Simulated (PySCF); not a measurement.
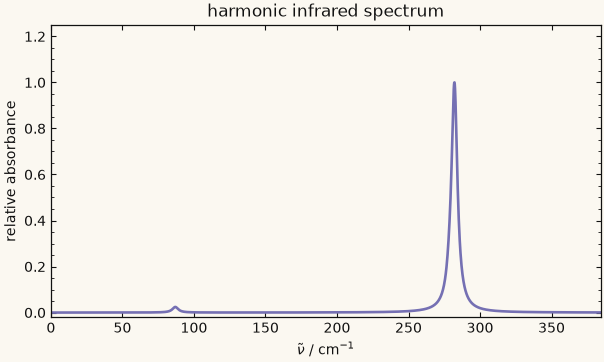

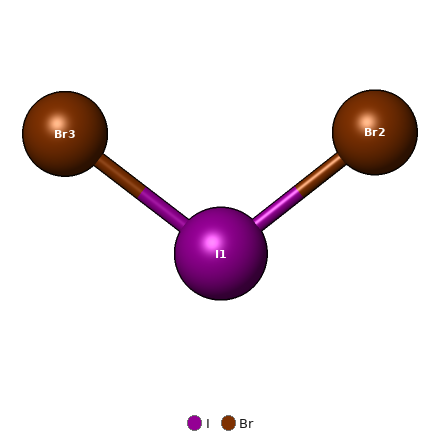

Infrared spectrum of IBr₂⁺, singlet (point group C2v). Unscaled harmonic wavenumbers and double-harmonic intensities, PBE0/def2-TZVP (ECP) in PySCF 2.14.0, isolated molecule. The structure is the lowest point that the starts tried gave, with the shape that electron-pair counting expects. Lorentzian lines of 5 cm⁻¹ full width. Close modes add up in the curve.

### List the modes.

| cm⁻¹ | km/mol | symmetry |
| --- | --- | --- |
| 87.0 | 0.4 | a1 |
| 278.7 | 0.8 | a1 |
| 282.1 | 14.7 | b2 |

One of the runs behind this, made with PySCF (3 atoms in its input), needed 68 s of wall time on 4 threads of Intel Xeon Platinum 8259CL (Skylake/Cascade Lake). The host was shared with other jobs, which can slow a run.
